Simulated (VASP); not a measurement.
## Single-point calculation, with input and output: InSb

InSb (2 atoms in the cell), computed with DFT, plane waves, PAW, settings varied from a PBE run (VASP 6.6.1).

The structure was built on a prototype by a generator. The geometry comes from this level: r2SCAN (a point of a series of strains).

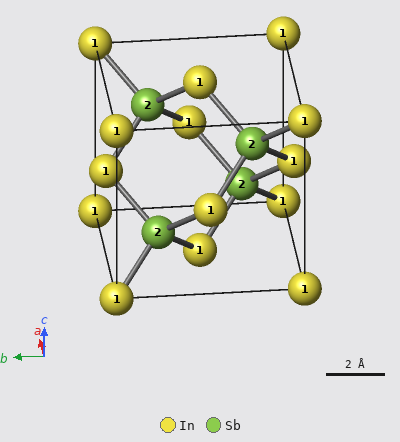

Figure 1. The structure (ball-and-stick view of the cell 4 times as large as that of the calculation, set on its symmetry axes, seen at an oblique angle; atoms are numbered from 1 in the order of the input). Near neighbours in the crystal (not all of them lie inside the picture): In has 4 Sb at 2.84 Å; Sb has 4 In at 2.84 Å.

## INCAR
```
ENCUT = 520.000000
SIGMA = 0.020000
EDIFF = 1.00e-07
GGA = PE
PREC = Accurate
IBRION = -1
ISIF = 2
ISMEAR = -1
NBANDS = 16
NELM = 120
NSW = 0
LASPH = .TRUE.
LCHARG = .FALSE.
LWAVE = .FALSE.
LREAL = .FALSE.
ISPIN = 2
MAGMOM = 1 1
ADDGRID = .TRUE.
NELECT = 19
```

## KPOINTS
```
KPOINTS created by Atomic Simulation Environment
0
Gamma
6 6 6
0 0 0
```

## POSCAR
```
In Sb
 1.0000000000000000
    -0.0000000000000000    3.2795130080708281    3.2795130080708281
     3.2795130080708281    0.0000000000000000    3.2795130080708281
     3.2795130080708281    3.2795130080708281    0.0000000000000000
 In  Sb
   1   1
Cartesian
  0.0000000000000000  0.0000000000000000 -0.0000000000000000
  1.6397565040354141  1.6397565040354141  1.6397565040354141
```

Launched with:
```bash
mpirun -np 1 vasp_std
```

## OSZICAR
```
N       E                     dE             d eps       ncg     rms          rms(c)
DAV:   1     0.126766577981E+03    0.12677E+03   -0.81883E+03  1032   0.116E+03
DAV:   2     0.723680342573E+01   -0.11953E+03   -0.11663E+03  1152   0.295E+02
DAV:   3    -0.611374839960E+00   -0.78482E+01   -0.77031E+01  1264   0.767E+01
DAV:   4    -0.825077384510E+00   -0.21370E+00   -0.21365E+00  1304   0.146E+01
DAV:   5    -0.836603365518E+00   -0.11526E-01   -0.11526E-01  1504   0.287E+00    0.692E+00
DAV:   6    -0.944203025232E+00   -0.10760E+00   -0.69785E-01  1120   0.497E+00    0.323E+00
DAV:   7    -0.948982707070E+00   -0.47797E-02   -0.10282E-01  1264   0.291E+00    0.185E+00
DAV:   8    -0.943602237204E+00    0.53805E-02   -0.10070E-02  1376   0.970E-01    0.773E-01
DAV:   9    -0.942742422282E+00    0.85981E-03   -0.19316E-03  1288   0.338E-01    0.341E-01
DAV:  10    -0.942693247732E+00    0.49175E-04   -0.44996E-04  1296   0.212E-01    0.102E-01
DAV:  11    -0.942773258038E+00   -0.80010E-04   -0.11787E-04  1232   0.647E-02    0.425E-02
DAV:  12    -0.942797773805E+00   -0.24516E-04   -0.18762E-05  1248   0.353E-02    0.164E-02
DAV:  13    -0.942805028895E+00   -0.72551E-05   -0.49518E-06  1288   0.208E-02    0.832E-03
DAV:  14    -0.942809273055E+00   -0.42442E-05   -0.33515E-06  1272   0.119E-02    0.444E-03
DAV:  15    -0.942811107426E+00   -0.18344E-05   -0.14752E-06  1368   0.128E-02    0.267E-03
DAV:  16    -0.942811807530E+00   -0.70010E-06   -0.61611E-07  1320   0.775E-03    0.153E-03
DAV:  17    -0.942812162391E+00   -0.35486E-06   -0.33176E-07  1328   0.516E-03    0.104E-03
DAV:  18    -0.942812330500E+00   -0.16811E-06   -0.15866E-07   944   0.396E-03    0.511E-04
DAV:  19    -0.942812411884E+00   -0.81384E-07   -0.10680E-07   720   0.285E-03
   1 F= -.94281241E+00 E0= -.94006681E+00  d E =-.549121E-02  mag=     0.0002
```

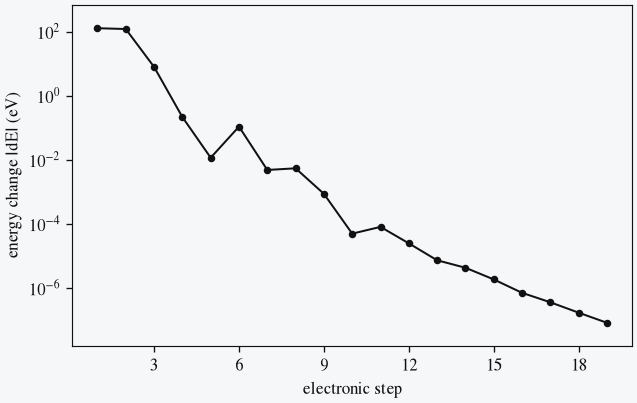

Figure 2. Convergence of the self-consistent field: energy change |dE| against the electronic step. It takes 19 electronic steps. The density is held fixed in the first few steps, and dE rises again when its update begins.

## Parts of OUTCAR
```
k-points           NKPTS =     16   k-points in BZ     NKDIM =     16   number of bands    NBANDS=     16

   NELECT =      19.0000    total number of electrons

   dimension x,y,z NGX =    36 NGY =   36 NGZ =   36
   dimension x,y,z NGXF=    72 NGYF=   72 NGZF=   72

  energy-cutoff  :      520.00
  volume of cell :       70.54
      direct lattice vectors                 reciprocal lattice vectors
     0.000000000  3.279513008  3.279513008    -0.152461661  0.152461661  0.152461661
     3.279513008  0.000000000  3.279513008     0.152461661 -0.152461661  0.152461661
     3.279513008  3.279513008  0.000000000     0.152461661  0.152461661 -0.152461661

 k-points in reciprocal lattice and weights: KPOINTS created by Atomic Simulation Env
   0.00000000  0.00000000  0.00000000       0.005
   0.16666667  0.00000000  0.00000000       0.037
   0.33333333  0.00000000  0.00000000       0.037
   0.50000000  0.00000000  0.00000000       0.019
   0.16666667  0.16666667  0.00000000       0.028
   0.33333333  0.16666667  0.00000000       0.111
   0.50000000  0.16666667  0.00000000       0.111
  -0.33333333  0.16666667  0.00000000       0.111
  -0.16666667  0.16666667  0.00000000       0.056
   0.33333333  0.33333333  0.00000000       0.028
   0.50000000  0.33333333  0.00000000       0.111
  -0.33333333  0.33333333  0.00000000       0.056
   0.50000000  0.50000000  0.00000000       0.014
   0.50000000  0.33333333  0.16666667       0.111
  -0.33333333  0.33333333  0.16666667       0.111
  -0.33333333  0.50000000  0.16666667       0.056

 E-fermi :   6.1734

 k-point     1 :       0.0000    0.0000    0.0000
  band No.  band energies     occupation
      1      -9.7236      1.00000
      2      -9.7236      1.00000
      3      -9.7236      1.00000
      4      -9.6446      1.00000
      5      -9.6446      1.00000
      6      -5.9475      1.00000
      7       4.1666      1.00000
      8       4.5753      1.00000
      9       4.5753      1.00000
     10       4.5753      1.00000
     11       7.4171      0.00000
     12       7.4171      0.00000
     13       7.4171      0.00000
     14       9.6737      0.00000
     15      12.6246      0.00000
     16      12.6246      0.00000

 k-point     2 :       0.1667    0.0000    0.0000
  band No.  band energies     occupation
      1      -9.7348      1.00000
      2      -9.7185      1.00000
      3      -9.7185      1.00000
      4      -9.6449      1.00000
      5      -9.6449      1.00000
      6      -5.7068      1.00000
      7       2.0893      1.00000
      8       4.2479      1.00000
      9       4.2479      1.00000
     10       5.3840      1.00000
     11       7.8582      0.00000
     12       7.8582      0.00000
     13       8.0295      0.00000
     14      10.8595      0.00000
     15      11.5567      0.00000
     16      11.5567      0.00000

 k-point     3 :       0.3333    0.0000    0.0000
  band No.  band energies     occupation
      1      -9.7567      1.00000
      2      -9.7098      1.00000
      3      -9.7098      1.00000
      4      -9.6441      1.00000
      5      -9.6441      1.00000
      6      -5.0842      1.00000
      7       0.0069      1.00000
      8       3.7821      1.00000
      9       3.7821      1.00000
     10       5.0644      1.00000
     11       8.2147      0.00000
     12       8.2147      0.00000
     13       9.9551      0.00000
     14      10.7348      0.00000
     15      11.9910      0.00000
     16      11.9910      0.00000

 k-point     4 :       0.5000    0.0000    0.0000
  band No.  band energies     occupation
      1      -9.7676      1.00000
      2      -9.7062      1.00000
      3      -9.7062      1.00000
      4      -9.6429      1.00000
      5      -9.6429      1.00000
      6      -4.6286      1.00000
      7      -0.9634      1.00000
      8       3.5986      1.00000
      9       3.5986      1.00000
     10       4.8972      1.00000
     11       8.1870      0.00000
     12       8.1870      0.00000
     13      10.0838      0.00000
     14      12.3213      0.00000
     15      13.4402      0.00000
     16      13.4402      0.00000

 k-point     5 :       0.1667    0.1667    0.0000
  band No.  band energies     occupation
      1      -9.7438      1.00000
      2      -9.7136      1.00000
      3      -9.7136      1.00000
      4      -9.6484      1.00000
      5      -9.6424      1.00000
      6      -5.6252      1.00000
      7       2.0229      1.00000
      8       3.7261      1.00000
      9       3.7261      1.00000
     10       6.2576      0.01463
     11       6.7176      0.00000
     12       8.6637      0.00000
     13       8.6637      0.00000
     14      10.2453      0.00000
     15      11.4355      0.00000
     16      12.9044      0.00000

 k-point     6 :       0.3333    0.1667    0.0000
  band No.  band energies     occupation
      1      -9.7620      1.00000
      2      -9.7059      1.00000
      3      -9.7041      1.00000
      4      -9.6507      1.00000
      5      -9.6409      1.00000
      6      -5.1172      1.00000
      7       0.4538      1.00000
      8       2.9891      1.00000
      9       3.2619      1.00000
     10       6.2710      0.00753
     11       7.2747      0.00000
     12       8.8802      0.00000
     13       9.2963      0.00000
     14      11.2780      0.00000
     15      12.4111      0.00000
     16      12.9619      0.00000

 k-point     7 :       0.5000    0.1667    0.0000
  band No.  band energies     occupation
      1      -9.7727      1.00000
      2      -9.7027      1.00000
      3      -9.6998      1.00000
      4      -9.6481      1.00000
      5      -9.6417      1.00000
      6      -4.5226      1.00000
      7      -0.8113      1.00000
      8       2.3513      1.00000
      9       3.1968      1.00000
     10       6.1012      0.97371
     11       7.9059      0.00000
     12       9.0680      0.00000
     13       9.8935      0.00000
     14      11.8758      0.00000
     15      13.1040      0.00000
     16      13.5402      0.00000

 k-point     8 :      -0.3333    0.1667    0.0000
  band No.  band energies     occupation
      1      -9.7677      1.00000
      2      -9.7038      1.00000
      3      -9.7035      1.00000
      4      -9.6456      1.00000
      5      -9.6444      1.00000
      6      -4.6902      1.00000
      7      -0.4939      1.00000
      8       2.2092      1.00000
      9       3.5545      1.00000
     10       6.1702      0.53956
     11       8.1311      0.00000
     12       8.6833      0.00000
     13       9.9367      0.00000
     14      11.5583      0.00000
     15      11.9395      0.00000
     16      13.2763      0.00000

 k-point     9 :      -0.1667    0.1667    0.0000
  band No.  band energies     occupation
      1      -9.7504      1.00000
      2      -9.7129      1.00000
      3      -9.7095      1.00000
      4      -9.6471      1.00000
      5      -9.6434      1.00000
      6      -5.3309      1.00000
      7       0.9459      1.00000
      8       2.8327      1.00000
      9       4.1167      1.00000
     10       6.1967      0.23746
     11       7.9308      0.00000
     12       8.0793      0.00000
     13       8.8254      0.00000
     14      10.8008      0.00000
     15      11.9307      0.00000
     16      12.3252      0.00000

 k-point    10 :       0.3333    0.3333    0.0000
  band No.  band energies     occupation
      1      -9.7808      1.00000
      2      -9.6932      1.00000
      3      -9.6932      1.00000
      4      -9.6577      1.00000
      5      -9.6380      1.00000
      6      -4.7629      1.00000
      7      -0.0771      1.00000
      8       2.7250      1.00000
      9       2.7250      1.00000
     10       5.6120      1.00000
     11       6.4243      0.00000
     12      10.8089      0.00000
     13      10.8089      0.00000
     14      11.0680      0.00000
     15      13.7209      0.00000
     16      14.2212      0.00000

 k-point    11 :       0.5000    0.3333    0.0000
  band No.  band energies     occupation
      1      -9.7886      1.00000
      2      -9.6905      1.00000
      3      -9.6880      1.00000
      4      -9.6579      1.00000
      5      -9.6383      1.00000
      6      -4.2449      1.00000
      7      -0.9006      1.00000
      8       1.8988      1.00000
      9       2.5964      1.00000
     10       5.8414      1.00000
     11       6.9904      0.00000
     12      10.3530      0.00000
     13      11.0072      0.00000
     14      12.7236      0.00000
     15      13.9244      0.00000
     16      14.4209      0.00000

 k-point    12 :      -0.3333    0.3333    0.0000
  band No.  band energies     occupation
      1      -9.7810      1.00000
      2      -9.6969      1.00000
      3      -9.6924      1.00000
      4      -9.6513      1.00000
      5      -9.6428      1.00000
      6      -4.2038      1.00000
      7      -0.9378      1.00000
      8       1.3647      1.00000
      9       2.9394      1.00000
     10       6.1107      0.95825
     11       8.9340      0.00000
     12      10.1021      0.00000
     13      10.1872      0.00000
     14      10.5094      0.00000
     15      12.0370      0.00000
     16      15.0574      0.00000

 k-point    13 :       0.5000    0.5000    0.0000
  band No.  band energies     occupation
      1      -9.7980      1.00000
      2      -9.6827      1.00000
      3      -9.6827      1.00000
      4      -9.6629      1.00000
      5      -9.6359      1.00000
      6      -4.0518      1.00000
      7      -1.2135      1.00000
      8       2.3531      1.00000
      9       2.3531      1.00000
     10       5.5933      1.00000
     11       5.6547      1.00000
     12      12.4613      0.00000
     13      12.4613      0.00000
     14      12.8766      0.00000
     15      14.5938      0.00000
     16      14.6278      0.00000

 k-point    14 :       0.5000    0.3333    0.1667
  band No.  band energies     occupation
      1      -9.7759      1.00000
      2      -9.7002      1.00000
      3      -9.6947      1.00000
      4      -9.6526      1.00000
      5      -9.6409      1.00000
      6      -4.5781      1.00000
      7      -0.4186      1.00000
      8       1.9437      1.00000
      9       2.8697      1.00000
     10       7.0390      0.00000
     11       7.3519      0.00000
     12       8.4370      0.00000
     13      10.6319      0.00000
     14      11.7729      0.00000
     15      13.0213      0.00000
     16      14.3408      0.00000

 k-point    15 :      -0.3333    0.3333    0.1667
  band No.  band energies     occupation
      1      -9.7807      1.00000
      2      -9.6996      1.00000
      3      -9.6903      1.00000
      4      -9.6512      1.00000
      5      -9.6427      1.00000
      6      -4.2032      1.00000
      7      -0.9580      1.00000
      8       1.5902      1.00000
      9       2.5481      1.00000
     10       7.1407      0.00000
     11       7.8465      0.00000
     12       9.2452      0.00000
     13      10.1593      0.00000
     14      11.2890      0.00000
     15      13.7603      0.00000
     16      14.3002      0.00000

 k-point    16 :      -0.3333    0.5000    0.1667
  band No.  band energies     occupation
      1      -9.7890      1.00000
      2      -9.6934      1.00000
      3      -9.6846      1.00000
      4      -9.6565      1.00000
      5      -9.6400      1.00000
      6      -4.0243      1.00000
      7      -1.1286      1.00000
      8       1.8529      1.00000
      9       1.9542      1.00000
     10       7.0052      0.00000
     11       7.0414      0.00000
     12       9.9660      0.00000
     13      10.1853      0.00000
     14      13.1766      0.00000
     15      14.0677      0.00000
     16      14.6335      0.00000

  Total       11.4561198     11.4561198     11.4561198      0.0000000      0.0000000      0.0000000
  in kB      260.1896758    260.1896758    260.1896758      0.0000000      0.0000000      0.0000000
  external PRESSURE =     260.1896758 kB  Pullay stress =       0.0000000 kB

 POSITION                                       TOTAL-FORCE (eV/Angst)
 -----------------------------------------------------------------------------------
      0.00000      0.00000      0.00000         0.000000     -0.000000      0.000000
      1.63976      1.63976      1.63976        -0.000000      0.000000     -0.000000
 -----------------------------------------------------------------------------------
    total drift:                               -0.000000     -0.000000     -0.000000

  FREE ENERGIE OF THE ION-ELECTRON SYSTEM (eV)
  ---------------------------------------------------
  free  energy   TOTEN  =        -0.9428124119 eV

  energy  without entropy=       -0.9373212005  energy(sigma->0) =       -0.94006681
```

## Results in brief

```tsv
quantity	value
outcome	converged
space group (tolerance 0.01 Å)	F-43m (216)
electrons treated	19
free energy	−0.9428 eV
Fermi energy	6.173 eV
pressure	26.02 GPa
largest force (length of the vector)	under 0.001 eV/Å
hardware	1 CPU thread, shared host
wall time	99 s
peak memory	0.36 GiB
```

## Notes

Settings chosen away from the usual ones: ISPIN = 2; MAGMOM = 1 1; ADDGRID = .TRUE.; NELECT changed by +1 from the neutral count. These settings are looser than, or depart from, a standard set-up, so the numbers are not reference values for this system.

Hardware: one MPI rank of Intel Xeon Platinum 8488C. The machine was shared with other jobs.
